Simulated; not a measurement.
**MoSSe/WS2 (heterobilayer): band gap by G0W0 on LDA**

How far does one-shot GW move the LDA gap of MoSSe/WS2 (heterobilayer)?

Method: LDA, then G0W0 on it, plane waves, PAW.

## (1) Starting point

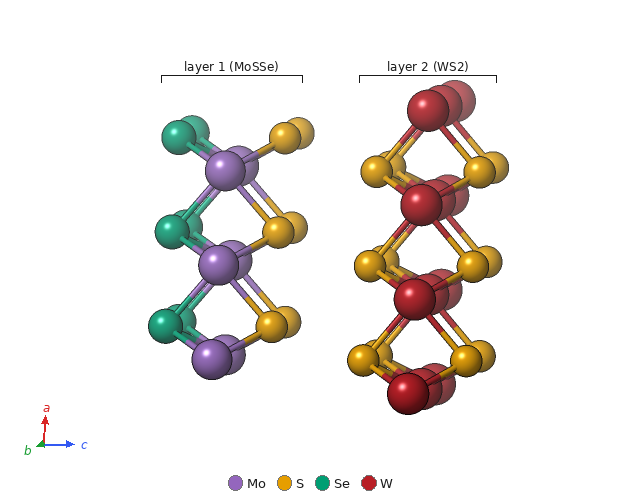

Start, viewed from the side, with the c axis across the page; molybdenum purple, sulfur orange, selenium teal, tungsten red. 3×2×1 cells are drawn. Bonds to atoms that aren't drawn are left out. Some periodic images of atoms are drawn too.

The cell holds 6 atoms: 1 Mo, 3 S, 1 Se and 1 W. Its edges and angles: a = 3.219 Å, b = 3.219 Å, c = 46.000 Å, α = 90.0°, β = 90.0°, γ = 120.0°. It derives from Mo1S1Se1. Regions: layer 1 (MoSSe), 3 atoms (1 Mo, 1 S and 1 Se); layer 2 (WS2), 3 atoms (1 W and 2 S). Vacuum lies along c.

The start is a generated structure, not a measured one. Spin-orbit coupling is left out unless a step names it. The Coulomb interaction is cut off across the vacuum.

## (2) Relaxing the structure

Gaps follow bond lengths, so the structure is brought to rest first.

This step: DFT, LDA, plane waves, PAW; PAW set soft_1.

Contents of input.yaml:

```yaml
crystal:
  lattice:
    - [3.21875, 0.0, 0.0]
    - [-1.609375, 2.7875192684, 0.0]
    - [0.0, 0.0, 46.0]
  atoms:
    - { symbol: Mo, position: [0.3333333333, 0.6666666667, 0.4332608696] }
    - { symbol: S, position: [0.6666666667, 0.3333333333, 0.4684782609] }
    - { symbol: Se, position: [0.6666666667, 0.3333333333, 0.3980434783] }
    - { symbol: W, position: [0.0, 0.0, 0.5678260869] }
    - { symbol: S, position: [0.3333333333, 0.6666666667, 0.6019565217] }
    - { symbol: S, position: [0.3333333333, 0.6666666667, 0.5336956521] }
  periodic: [true, true, false]
kpoints:
  mp_grid: { grid: [9, 9, 1] }
hamiltonian:
  xc: lda
  pseudopotentials: { kind: paw, paw: { folder: soft_1 }, xc_functional: pbe }
scf:
  occupations: { method: fermi_dirac, width: 0.02 }
relax:
  f_tol: 0.01
  max_steps: 100
  cell: {}
```

The run is started by

```console
dft run input.yaml --threads 2 --pin off --max-ram 92160MiB --backend cuda --events-out ev --progress --plain --runs-dir out --devices 1 --max-vram 13GiB
```

Numbers of over 12 decimals in the logs are rounded to 6 here.

The program printed:

```text
GPUs: using 1 of 1 available (devices: 1).
Engine: dft, x86_64-unknown-linux-gnu
Pseudopotentials: kind: paw
Pseudopotential: Mo, paw, valence charge 14, recommended cutoff 420 eV (normal), soft_1/Mo.paw
Pseudopotential: S, paw, valence charge 6, recommended cutoff 420 eV (normal), soft_1/S.paw
Pseudopotential: Se, paw, valence charge 16, recommended cutoff 420 eV (normal), soft_1/Se.paw
Pseudopotential: W, paw, valence charge 14, recommended cutoff 420 eV (normal), soft_1/W.paw
Functional definition: SPW92
  exchange = slater_x
  correlation = pw_c
device memory: the entry about to start is reckoned to put 3.2 GiB on a device that reports 45.4 GiB free (of which the cap on the GPU budget leaves the run 13.0 GiB)
GPU FFT provider: cuFFT
GPU libraries: cuBLAS 13.8.2, cuFFT 12.4.0, cuSOLVER 12.3.4
Crystal: 6 atoms, lattice volume = 412.727 Å³
Basis set: ecut = 420 eV, 8217 PW (Γ)
Bands: 38, of which v1, the nominal top of the filled ones, is band 31 counted from 1 (30 counted from 0)
Symmetry: 6 space group operations
Space group: P3m1 (ITA 156), of the structure as read, at distance tolerance 7.4e-5 Å
k-points: 12 of 81 (time reversal used)
Non-local potential: Mo, projectors of the file, l = 0: 3, l = 1: 2, l = 2: 2, l = 3: 1
Non-local potential: S, projectors of the file, l = 0: 2, l = 1: 2, l = 2: 1
Non-local potential: Se, projectors of the file, l = 0: 2, l = 1: 2, l = 2: 3, l = 3: 1
Non-local potential: W, projectors of the file, l = 0: 3, l = 1: 2, l = 2: 2, l = 3: 1
PAW form: soft (Blöchl's): semilocal exchange-correlation on the pseudo side does not see the compensation charge
PAW frozen core: Mo, regenerated for the run's functional, and the local potential with it (the file was generated under x = pbe(κ = 0.804, μ = 0.219515), c = pbe(β = 0.066725))
PAW frozen core: S, regenerated for the run's functional, and the local potential with it (the file was generated under x = pbe(κ = 0.804, μ = 0.219515), c = pbe(β = 0.066725))
PAW frozen core: Se, regenerated for the run's functional, and the local potential with it (the file was generated under x = pbe(κ = 0.804, μ = 0.219515), c = pbe(β = 0.066725))
PAW frozen core: W, regenerated for the run's functional, and the local potential with it (the file was generated under x = pbe(κ = 0.804, μ = 0.219515), c = pbe(β = 0.066725))
PAW one-centre angular grid: Mo, 590 points (default); XC on 64 Gauss nodes
PAW one-centre angular grid: S, 110 points (default); XC on 64 Gauss nodes
PAW one-centre angular grid: Se, 590 points (default); XC on 64 Gauss nodes
PAW one-centre angular grid: W, 590 points (default); XC on 64 Gauss nodes
Initial wavefunctions: pseudopotential atomic-orbital guess
GPU buffer pool allocated for 184320 grid points (all kernels)
GPU transforms: local potential and band sums: pruned to the plane-wave sphere, on 24×24×320
Functional: x = slater, c = lda
SCF iter   1: F=—  HF=-22972.131530 eV  |F-HF|=—  |Δ(HF+E_count)|=         —  Δρ=3.35e-2  dr2=6.69e0  ethr=3.10e-3  ⟨swp⟩=18.9  Hψ=3487  notcnv=0
preconditioner: auto → Resta (q_TF=auto, 1.989 Å⁻¹)  ε∞=2.6  [insulator: Δε(μ)=0.889 eV  Ē_g=8.551 eV  σ=0.020 eV  W_gap=1.00  n_scr=28 (ndim 8)  ℏωp=11.0 eV  f_vac=0.711  D(μ)=0.00/eV (n_scr^D=0)  ε∞_Penn≈2.6  vacuum switching on, ρ_ref=5.3e-3 e/Å³]
SCF iter   2: F=—  HF=-22971.249569 eV  |F-HF|=—  |Δ(HF+E_count)|=   8.82e-1  Δρ=2.25e-2  dr2=7.66e0  ethr=3.10e-3  ⟨swp⟩=4.9  Hψ=1335  notcnv=0  defer=25
preconditioner: auto → LDOS  [insulator: Δε(μ)=0.231 eV  Ē_g=7.800 eV  σ=0.020 eV  W_gap=0.83  n_scr=28 (ndim 8)  ℏωp=11.0 eV  f_vac=0.711  D(μ)=1.03/eV (n_scr^D=8)  ε∞_Penn≈3.0  β→1.0]
SCF iter   3: F=—  HF=-22970.591031 eV  |F-HF|=—  |Δ(HF+E_count)|=   6.59e-1  Δρ=8.98e-3  dr2=1.19e0  ethr=3.10e-3  ⟨swp⟩=5.4  Hψ=1140  notcnv=0  defer=22
SCF iter   4: F=—  HF=-22970.664976 eV  |F-HF|=—  |Δ(HF+E_count)|=   7.39e-2  Δρ=6.67e-3  dr2=3.22e0  ethr=1.92e-3  ⟨swp⟩=4.2  Hψ=874  notcnv=0  defer=21  recentre
SCF iter   5: F=—  HF=-22970.406148 eV  |F-HF|=—  |Δ(HF+E_count)|=   2.59e-1  Δρ=3.30e-3  dr2=4.34e-2  ethr=1.92e-3  ⟨swp⟩=3.8  Hψ=778  notcnv=0  defer=17
SCF iter   6: F=—  HF=-22970.406520 eV  |F-HF|=—  |Δ(HF+E_count)|=   3.72e-4  Δρ=1.08e-3  dr2=3.12e-2  ethr=7.00e-5  ⟨swp⟩=4.8  Hψ=1125  notcnv=0  defer=20
SCF iter   7: F=—  HF=-22970.405719 eV  |F-HF|=—  |Δ(HF+E_count)|=   8.01e-4  Δρ=7.80e-4  dr2=2.67e-2  ethr=5.04e-5  ⟨swp⟩=4.2  Hψ=808  notcnv=0  defer=20
SCF iter   8: F=—  HF=-22970.403329 eV  |F-HF|=—  |Δ(HF+E_count)|=   2.39e-3  Δρ=3.17e-4  dr2=1.55e-3  ethr=4.30e-5  ⟨swp⟩=3.2  Hψ=704  notcnv=0  defer=20
SCF iter   9: F=—  HF=-22970.403192 eV  |F-HF|=—  |Δ(HF+E_count)|=   1.36e-4  Δρ=2.09e-4  dr2=3.33e-4  ethr=2.50e-6  ⟨swp⟩=3.2  Hψ=810  notcnv=0  defer=20
SCF iter  10: F=—  HF=-22970.403058 eV  |F-HF|=—  |Δ(HF+E_count)|=   1.34e-4  Δρ=1.14e-4  dr2=7.93e-5  ethr=5.37e-7  ⟨swp⟩=3.1  Hψ=790  notcnv=0  defer=20
SCF iter  11: F=—  HF=-22970.403282 eV  |F-HF|=—  |Δ(HF+E_count)|=   2.25e-4  Δρ=4.16e-5  dr2=8.30e-6  ethr=1.28e-7  ⟨swp⟩=3.6  Hψ=955  notcnv=0  defer=20
SCF iter  12: F=—  HF=-22970.403285 eV  |F-HF|=—  |Δ(HF+E_count)|=   2.02e-6  Δρ=1.70e-5  dr2=1.95e-6  ethr=1.34e-8  ⟨swp⟩=3.2  Hψ=822  notcnv=0  defer=20
SCF iter  13: F=—  HF=-22970.403285 eV  |F-HF|=—  |Δ(HF+E_count)|=   5.43e-7  Δρ=8.15e-6  dr2=1.30e-6  ethr=3.15e-9  ⟨swp⟩=3.0  Hψ=759  notcnv=0  defer=20
SCF iter  14: F=—  HF=-22970.403285 eV  |F-HF|=—  |Δ(HF+E_count)|=   4.64e-8  Δρ=6.06e-6  dr2=4.25e-7  ethr=2.10e-9  ⟨swp⟩=2.8  Hψ=654  notcnv=0  defer=20
SCF iter  15: F=-22970.403285 eV  HF=-22970.403285 eV  |F-HF|=4.54e-8  |Δ(HF+E_count)|=  9.24e-10  Δρ=2.79e-6  dr2=7.22e-8  ethr=1.61e-10  ⟨swp⟩=5.9  Hψ=2388  notcnv=0
SCF 1 converged in 15 iterations: F = -22970.403285 eV  dr2 = 7.22e-8
  greatest PAW one-centre occupation: 1.000 electrons in one spin orbital (limit 2), on the Se atom at site 2 (counted from 0), in its partial waves of l = 2
relax step   1: F+E_penalty+E_count = -22970.40328504 eV  Δ(F+E_penalty+E_count) = +0.000e0 eV  max|allowed force component| = 2.353e0 eV/Å  Δτ_max = 0.0000 Å  P = -8.894 N/m  Ω = 412.727 Å³  fix = [c, alpha, beta]  reactions: c -0.000 N/m  (15 SCF iters, dr2 threshold 1.00e-7 eV, accepted)
[...]
relax step   2: F+E_penalty+E_count = -22970.59393592 eV  Δ(F+E_penalty+E_count) = -1.907e-1 eV  max|allowed force component| = 9.092e-1 eV/Å  Δτ_max = 0.1937 Å  P = +4.232 N/m  Ω = 388.409 Å³  energy of the carried Pulay correction = +1.763e-3 eV  fix = [c, alpha, beta]  reactions: c +0.000 N/m  (10 SCF iters, dr2 threshold 6.00e-7 eV, accepted)
[...]
relax step   3: F+E_penalty+E_count = -22970.63047142 eV  Δ(F+E_penalty+E_count) = -3.654e-2 eV  max|allowed force component| = 7.850e-2 eV/Å  Δτ_max = 0.0887 Å  P = -0.680 N/m  Ω = 398.292 Å³  energy of the carried Pulay correction = +1.034e-3 eV  fix = [c, alpha, beta]  reactions: c -0.000 N/m  (10 SCF iters, dr2 threshold 6.00e-7 eV, accepted)
[...]
relax step   4: F+E_penalty+E_count = -22970.63230620 eV  Δ(F+E_penalty+E_count) = -1.835e-3 eV  max|allowed force component| = 6.703e-2 eV/Å  Δτ_max = 0.0522 Å  P = -0.239 N/m  Ω = 396.916 Å³  energy of the carried Pulay correction = +1.134e-3 eV  fix = [c, alpha, beta]  reactions: c -0.000 N/m  (10 SCF iters, dr2 threshold 3.85e-7 eV, accepted)
[...]
relax step   5: F+E_penalty+E_count = -22970.63269412 eV  Δ(F+E_penalty+E_count) = -3.879e-4 eV  max|allowed force component| = 2.098e-2 eV/Å  Δτ_max = 0.0138 Å  P = +0.054 N/m  Ω = 396.538 Å³  energy of the carried Pulay correction = +1.162e-3 eV  fix = [c, alpha, beta]  reactions: c +0.000 N/m  (8 SCF iters, dr2 threshold 2.81e-7 eV, accepted)
[...]
relax step   6: F+E_penalty+E_count = -22970.63272387 eV  Δ(F+E_penalty+E_count) = -2.975e-5 eV  max|allowed force component| = 3.436e-3 eV/Å  Δτ_max = 0.0049 Å  P = +0.010 N/m  Ω = 396.542 Å³  energy of the carried Pulay correction = +1.161e-3 eV  fix = [c, alpha, beta]  reactions: c +0.000 N/m  (8 SCF iters, dr2 threshold 2.75e-8 eV, accepted)
[...]
relax step   7: F+E_penalty+E_count = -22970.63163210 eV  Δ(F+E_penalty+E_count) = +1.092e-3 eV  max|allowed force component| = 3.463e-3 eV/Å  Δτ_max = 0.0000 Å  P = +0.005 N/m  Ω = 396.542 Å³  fix = [c, alpha, beta]  reactions: c +0.000 N/m  stress off target by 4.52e-3 N/m on what of the cell is left free  SCF on the basis re-selected at this cell (its energy is not comparable with the rows above)  (8 SCF iters)
basis re-selected at this cell: Δ(F+E_penalty+E_count) = +1.092e-3 eV, ΔP = -0.005 N/m vs the last step (what re-selecting the basis moved, of the pressure what is left beyond the Pulay correction that the steps carried, after the strain that the cell walked since its last selection, with what the two solves' SCF thresholds leave and, on support functions, any second-order correction that the steps lacked; it is no m [...]
SCF converged after 8 iterations
Free energy (F): -22970.631632 eV
Harris-Foulkes:  -22970.631632 eV  (|F-HF|=5.09e-11)
Internal energy: -22970.631632 eV  (E = F + TS)
E sigma→0 (E₀):  -22970.631632 eV
Fermi energy:    -4.623916 eV
--- Per-component energies (eV) ---
  E_band       = -1726.638202
  E_kinetic    = 1281.253823
  E_local      = -311608.803846  (includes V_loc(G=0)·N_el)
  E_nonlocal   = -109.343800
  E_hartree    = 155030.068135
  E_xc         = -793.557930
  E_vxc        = -794.325393  (∫ρ·V_xc dr)
  E_paw        = -15200.969559  (= ΣΔE_a)
  E_vpaw       = -555.554769  (= ΣTr[D̂ρ^β])
  E_aug_tail   = -0.000171  (compensation charges beyond the density's cutoff)
  E_ewald      = 148427.288698
  E_core_change = 3.433018  (= ΣΔE_core)
  E_smearing   = -0.000000  (= −TS)
  E_closure    = 0.000000  (closes the sum)
  Σ components = -22970.631632   (vs F -22970.631632, Δ=0.00e0)
--- Forces (eV/Å), atoms counted from 1 ---
  atom   1  Mo     0.00000000     0.00000000     0.00355574
  atom   2  S      0.00000000    -0.00000000    -0.00065598
  atom   3  Se     0.00000000    -0.00000000    -0.00305710
  atom   4  W      0.00000000     0.00000000     0.00026570
  atom   5  S      0.00000000    -0.00000000     0.00133667
  atom   6  S      0.00000000     0.00000000    -0.00088760
  max |Σ_I F_I| component: 5.57e-4 eV/Å
--- 2D stress c σ (N/m, compression-positive) ---
        0.004516       0.000000      -0.000000
       -0.000000       0.004516       0.000000
       -0.000000       0.000000       0.000000
  P = ½ c Tr σ = 0.0045 N/m
--- Band table (eV; the first three rows and the last of 12) ---
  k-point 0: bands = [... 27 lower, -6.9649, -6.9649, -6.1170, -5.0728, -2.8373, -2.8373, -2.6203, -2.6203, ... 3 higher]
  k-point 1: bands = [... 27 lower, -7.0063, -6.8613, -6.1217, -5.3795, -3.1881, -3.0326, -2.8128, -2.7959, ... 3 higher]
  k-point 2: bands = [... 27 lower, -7.2958, -7.0092, -6.4790, -6.2098, -3.9099, -3.2519, -3.2480, -2.8950, ... 3 higher]
  k-point 11: bands = [... 27 lower, -8.1276, -7.8546, -5.8766, -5.5952, -4.0174, -3.7531, -3.1435, -2.5396, ... 3 higher]
--- Relaxed structure (6 steps of the walk, 6 accepted, 1 SCFs on fresh bases) ---
  F+E_penalty+E_count = -22970.63163210 eV   max|allowed force component| = 3.463e-3 eV/Å   (the final SCF, on the basis selected at the relaxed cell)
  cell:  # Å, volume = 396.5418 Å³
    - [3.155007, 0, 0]
    - [-1.577503, 2.732316, 0]
    - [0, 0, 46.0]
  atoms:
    - { symbol: Mo, position: [0.333333, 0.666667, 0.436189] }
    - { symbol: S, position: [0.666667, 0.333333, 0.469453] }
    - { symbol: Se, position: [0.666667, 0.333333, 0.399245] }
    - { symbol: W, position: [-1.9021724159598778e-17, -2.0567715524022355e-17, 0.566130] }
    - { symbol: S, position: [0.333333, 0.666667, 0.599826] }
    - { symbol: S, position: [0.333333, 0.666667, 0.532419] }
```

The job ended after 29 s (1 × NVIDIA H100 80GB HBM3 (shared by 6 runs) with 2 threads of AMD EPYC 7R13 (Zen 3), shared host; peak memory 1.1 GiB; 46 s of CPU time).

Step by step:

```
step  energy less that of the first step (eV)  largest force component (eV/Å)  volume (Å³)
   1                                   0.0000                          2.3531       412.73
   2                                  -0.1907                          0.9092       388.41
   3                                  -0.2272                          0.0785       398.29
   4                                  -0.2290                          0.0670       396.92
   5                                  -0.2294                          0.0210       396.54
   6                                  -0.2294                          0.0034       396.54
  7*                                  -0.2283                          0.0035       396.54
```

Relaxation steps marked * repeat the geometry before them on a plane-wave basis chosen anew for their cell, so energy and pressure can jump there.

Forces are held to the 6 operations that the run works with; a distortion that breaks them can't arise in this run.

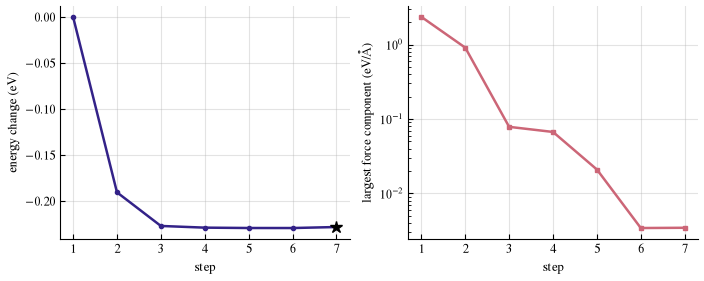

Energy and largest force along the relaxation. Stars mark steps on a basis chosen anew.

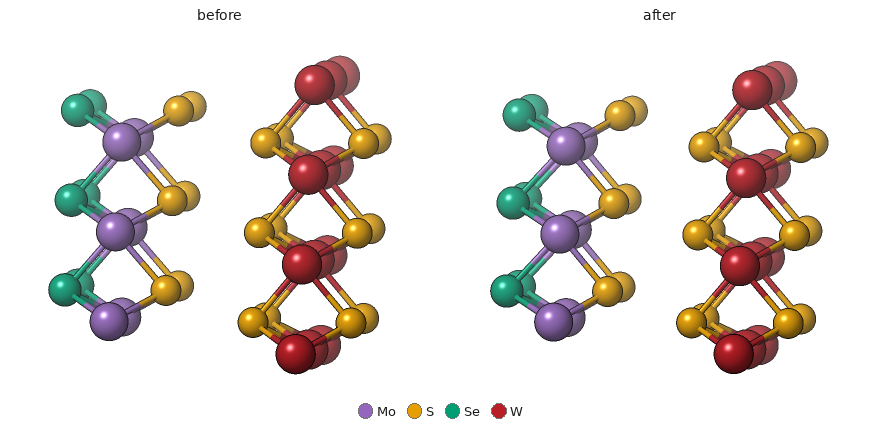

The structure before and after the relaxation, drawn at the same scale. Bonds to atoms that aren't drawn are left out.

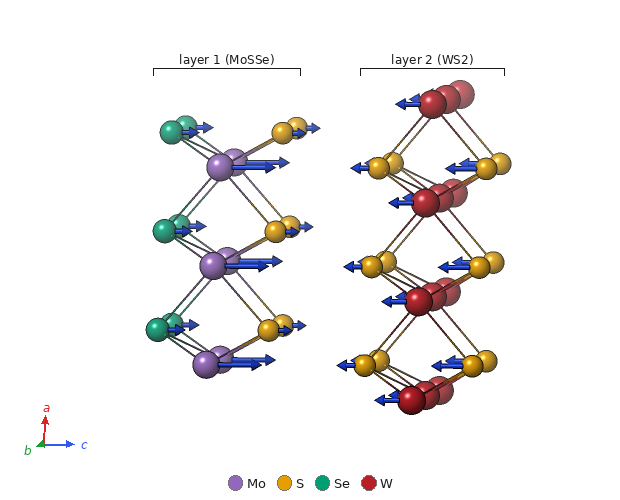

Displacements in the relaxation, exaggerated, measured against the changing cell; the longest in the cell stands for 0.13 Å. Bonds to atoms that aren't drawn are left out. 3×2×1 cells are drawn. Some periodic images of atoms are drawn too.

```
cell as run  before  after  change
      a (Å)   3.219  3.155  -2.0 %
      b (Å)   3.219  3.155  -2.0 %
```

The atoms that moved most (Å, along periodic axes as changes of fractional coordinates times the final cell, across vacuum about the mean position):

```
atom     dx     dy      dz  length
 Mo1  0.000  0.000   0.135   0.135
  S5  0.000  0.000  -0.098   0.098
  W4  0.000  0.000  -0.078   0.078
  S6  0.000  0.000  -0.059   0.059
 Se3  0.000  0.000   0.055   0.055
  S2  0.000  0.000   0.045   0.045
```

The relaxed structure:

```xyz
6
Lattice="3.1550 0.0000 0.0000 -1.5775 2.7323 0.0000 0.0000 0.0000 46.0000" Properties=species:S:1:pos:R:3
Mo    0.0000    1.8215   20.0647
S     1.5775    0.9108   21.5949
Se    1.5775    0.9108   18.3653
W     0.0000    0.0000   26.0420
S     0.0000    1.8215   27.5920
S     0.0000    1.8215   24.4913
```

(Continued in part 2 of 3.)

[Paths, hosts, dates, memory and timing lines, banners, echoed tables and standing remarks are left out of the program output.]

[Logs are printed without paths, hosts, clocks, repeated set-up lines and the standing remarks that a program may print on its own settings, such as how far it seeks lower states.]

[Runs of the session that timed out or met a known fault of the program may be left out.]

[Cells called generated may have been cut or substituted from an entry of the Crystallography Open Database or the Materials Project.]

[Hosts, paths, dates, database ids (printed as entryN), source tags and the programs' standing remarks are cut or masked in the printed files.]
